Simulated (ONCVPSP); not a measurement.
**Pseudopotential generation, with input and output: Os**

Osmium (Os, Z = 76), core [Kr] 4d10 4f14 5s2, reference valence 5p6 5d6 6s1.75 6p0.25, valence charge 14. Level asked for: ONCV potential, PBEsol, scalar-relativistic, made with ONCVPSP 4.0.1.

### The input
```
# ATOM AND REFERENCE CONFIGURATION
# atsym  z   nc   nv     iexc    psfile
  Os 76.00   11    4  -116133      upf
#
#   n    l    f
    1    0    2.00
    2    0    2.00
    2    1    6.00
    3    0    2.00
    3    1    6.00
    3    2   10.00
    4    0    2.00
    4    1    6.00
    4    2   10.00
    4    3   14.00
    5    0    2.00
    5    1    6.00
    5    2    6.00
    6    0    1.75
    6    1    0.25
#
# PSEUDOPOTENTIAL AND OPTIMIZATION
# lmax
    2
#
#   l,   rc,      ep,       ncon, nbas, qcut
    0    2.15    0.00    3    7    3.40
    1    2.10    0.00    4    7    7.70
    2    2.65    0.00    5   10    4.90
#
# LOCAL POTENTIAL
# lloc, lpopt,  rc(5),   dvloc0
    4    5    1.70    4.00
#
# VANDERBILT-KLEINMAN-BYLANDER PROJECTORs
# l, nproj, debl
    0    1    1.10
    1    2    1.10
    2    2    1.30
#
# MODEL CORE CHARGE
# icmod, fcfact, rcfact
    0    0.00    0.00
#
# LOG DERIVATIVE ANALYSIS
# epsh1, epsh2, depsh
   -3.00    5.00    0.02
#
# OUTPUT GRID
# rlmax, drl
    6.00    0.01
#
# TEST CONFIGURATIONS
# ncnf
    4
# nvcnf
#   n    l    f
    4
    5    1    6.00
    5    2    6.00
    6    0    2.00
    6    1    0.00
#
    4
    5    1    6.00
    5    2    6.00
    6    0    1.00
    6    1    0.00
#
    4
    5    1    6.00
    5    2    6.00
    6    0    0.00
    6    1    0.00
#
    4
    5    1    6.00
    5    2    6.00
    6    0    1.00
    6    1    1.00
#
```

Hardware: 1 CPU thread, shared host.

Launched with:
```bash
oncvpsp.x < Os.dat > Os.out
```

### Log (extracts)
```
ONCVPSP  (Optimized Norm-Conservinng Vanderbilt PSeudopotential)
scalar-relativistic version 4.0.1

#   n    l    f        energy (Ha)
    1    0    2.00    -2.7141059E+03
    2    0    2.00    -4.7271020E+02
    2    1    6.00    -4.1162229E+02
    3    0    2.00    -1.1001224E+02
    3    1    6.00    -9.2079535E+01
    3    2   10.00    -7.2050099E+01
    4    0    2.00    -2.3217947E+01
    4    1    6.00    -1.7336516E+01
    4    2   10.00    -1.0038986E+01
    4    3   14.00    -1.9292425E+00
    5    0    2.00    -3.3837768E+00
    5    1    6.00    -1.8868111E+00
    5    2    6.00    -2.4734802E-01
    6    0    1.75    -2.3966615E-01
    6    1    0.25    -5.4572497E-02

Reference configufation results
  iterations    30
  all-electron total energy (Ha)   -1.72488628D+04

Begin loop to  construct optimized pseudo wave functions
and semi-local pseudopoentials for all angular momenta

Calculating optimized projector #   1

 for l=   0

    Fraction of norm inside rc  0.225944
    Optimizing pswf for qcut=   3.40 a_B^-1,  ecut=   5.78 Ha
    Residual kinetic energy error=  4.15D-05 Ha
 ERROR pspot:  first pseudo wave function has node,          program will stop
 ERROR pspot: try changing psp parameters for this l
```

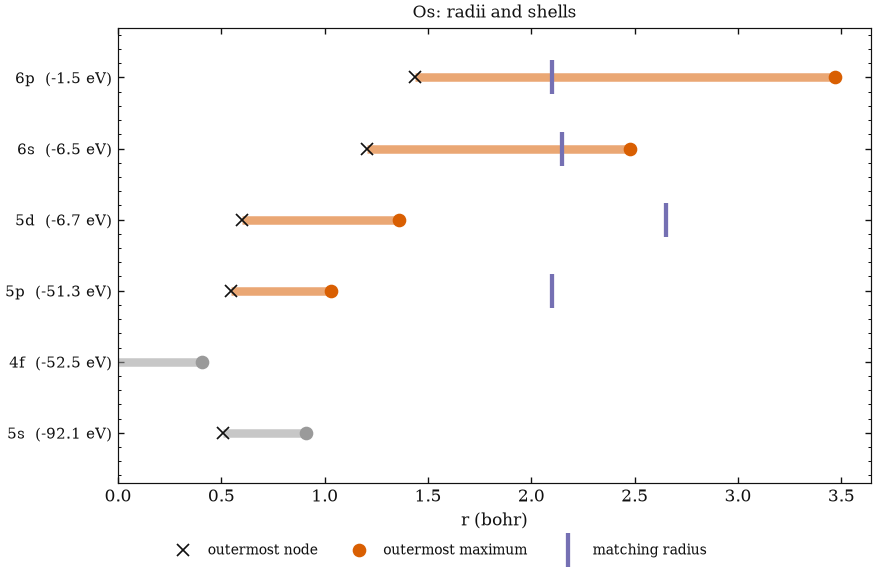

Figure 1. Outer shells of the all-electron reference atom: each bar runs from the outermost node (or the nucleus) to the outermost maximum of u(r); the tick is the radius chosen for the pseudo-wave. Shells without a tick have no pseudo-wave of their own. Levels, nodes and maxima are from ld1.x, scalar-relativistic.

- Radii against the shells: 5p: 2.10 bohr, outside the maximum; 5d: 2.65 bohr, outside the maximum; 6s: 2.15 bohr, between node and maximum; 6p: 2.10 bohr, between node and maximum.

### Outcome

```tsv
quantity	value
outcome	ended with an error
wall time	0.84 s
```

### What went wrong

The generator stopped with the message “ERROR pspot: first pseudo wave function has node, program will stop”. In words: the optimised pseudo-wave of the first projector has a node, so the radial equation cannot be inverted for a potential. It was at work on the s channel when it stopped.

Hardware: one thread of AMD EPYC 7R43. The machine was shared with other jobs.
